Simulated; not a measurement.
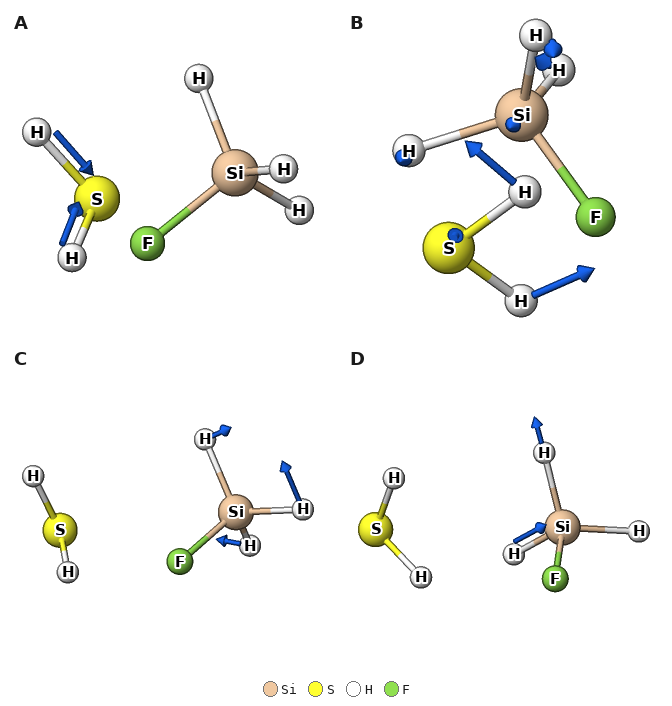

4 normal modes of one molecule or complex, as arrows. Harmonic vibrations computed with RKS PBE0-D4/def2-TZVP at a stationary point of the same level.

Match the panels to the wavenumbers 62 cm⁻¹, 961 cm⁻¹, 2267 cm⁻¹, 2723 cm⁻¹.

A: 2723 cm⁻¹, in-phase stretching of 2 S–H bonds
B: 62 cm⁻¹
C: 961 cm⁻¹, H–Si–H bending
D: 2267 cm⁻¹, out-of-phase stretching of 2 Si–H bonds

The PBE0-D4/def2-TZVP vibrational analysis behind this (8 atoms in its input) took 60 s of wall time on 2 threads (processor not recorded). The program was a development build.
